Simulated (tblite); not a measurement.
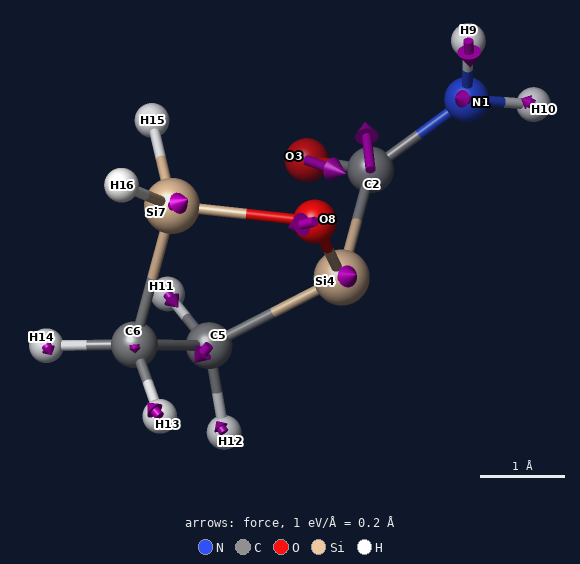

Starting geometry of C3H8NO2Si2 (multiplicity 2) with the computed forces as purple arrows. Style: ball-and-stick. Shown from a free direction.

All numbers below come from GFN2-xTB geometry optimisation, gas phase (tblite). 

> Is this structure relaxed? If not, where do the atoms go?

It isn't relaxed: the largest force vector, on C2, is 3.95 eV/Å. The final displacements follow the starting forces only in part (cosine between the two patterns 0.31). O3 moves most after the best rigid fit: 1.76 Å. By element the largest moves are O 1.76 Å, H 0.92 Å, C 0.63 Å, Si 0.18 Å, N 0.17 Å. Near-neighbour distances that change, for instance: Si7–O8 1.734 → 1.638 Å, N1–C2 1.443 → 1.351 Å, C2–Si4 1.841 → 1.910 Å, C2–O3 1.270 → 1.216 Å. Among the angles between lasting bonds that change: Si4–O8–Si7 99.8° → 119.8°, C2–Si4–C5 106.3° → 121.0°, C5–C6–Si7 99.9° → 108.1°. Among other motions, torsion angles change about N1–C2 by about 65°, C2–Si4 by about 45°. After 94 geometry steps the energy has fallen by 43.7 kcal/mol. Cost: 0.66 s on 1 thread of Arm Neoverse V2, with other jobs on the host.
